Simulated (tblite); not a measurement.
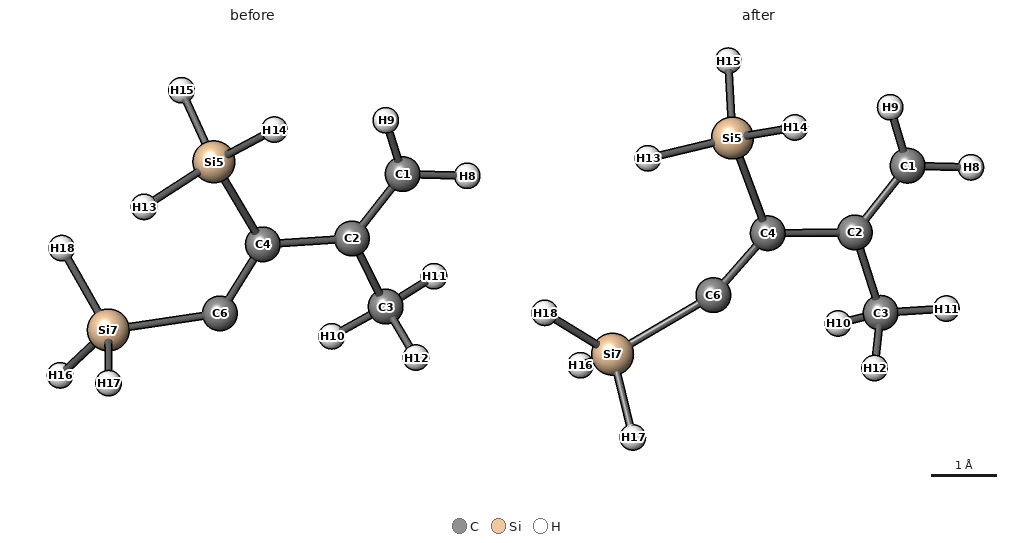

The structure of C5H11Si2 (multiplicity 2) before (left) and after (right) a relaxation, at one scale.

Style: ball-and-stick. Shown at a tilt.

Computed with GFN2-xTB geometry optimisation, gas phase in tblite 0.8.0. 

### Describe what moved and what it gained.

The largest move after the best rigid fit is that of H18, 1.17 Å. Largest moves by element: H 1.17 Å, C 0.47 Å, Si 0.43 Å. Some distances before and after: Si5–Si7 3.249 → 4.029 Å, C4–Si5 1.848 → 1.929 Å, C4–C6 1.336 → 1.300 Å, C3–H12 1.120 → 1.089 Å. Bond angles that change, for instance: C4–C6–Si7 119.9° → 157.7°, C2–C4–C6 114.6° → 123.2°, H10–C3–H11 114.2° → 109.2°. Among other motions, groups turn about C2–C3 by about 35°, C6–Si7 by about 30°. Over 161 geometry steps the energy falls by 18.6 kcal/mol. Cost: 1.1 s on 1 thread of Arm Neoverse V2 (shared host).
